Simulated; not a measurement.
# ZnS and ZnSe mixed: the bands of Zn₂SeS

An alloy of ZnS and ZnSe with 50 % of ZnSe (Zn₂SeS, 16 atoms in one periodic arrangement; its atoms are relaxed, its cell lies between those of the end members). It has the zinc-blende structure. The map gives the weight that the alloy's states hold at each wave vector k of the two-atom cell. For this picture levels are drawn 160 meV wide (full width at half height); dark means much weight. Calculated with the LDA functional (a plane-wave cutoff of 420 eV and 4 × 4 × 4 k-points). Zero is the highest filled state on the path.

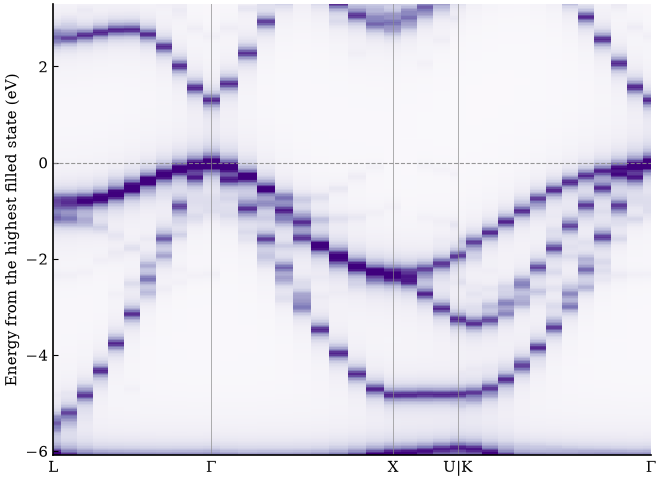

Listed are the band edges at the labelled points, among levels that hold over a fifth of a state. Levels within 0.08 eV are counted together, so the share can exceed one. Of the labelled points, Γ has the lowest empty level, at 1.29 eV.

| point | highest filled level (eV) | small-cell states held | lowest empty level (eV) | small-cell states held  |
| --- | --- | --- | --- | --- |
| L | −0.72 | 0.53 | 2.50 | 0.26 |
| Γ | 0.00 | 2.70 | 1.29 | 0.96 |
| X | −2.23 | 0.45 | 2.76 | 0.23 |
| U | −1.94 | 0.88 | over 3.5 | – |
| K | −1.93 | 0.83 | over 3.5 | – |

One arrangement and one direction of each kind are shown; averaging over many would merge split levels into broadened bands. The functional's gaps are too small as a rule. At this cell the functional itself gives a pressure of −4 GPa. Spin–orbit coupling is left out.

The run (SCF, states at listed k-points and DOS, LDA, Zn2SeS, 16 atoms, k-mesh 4×4×4, cutoff 420 eV) took 99 s on 4 threads of Arm Neoverse V1, shared host.
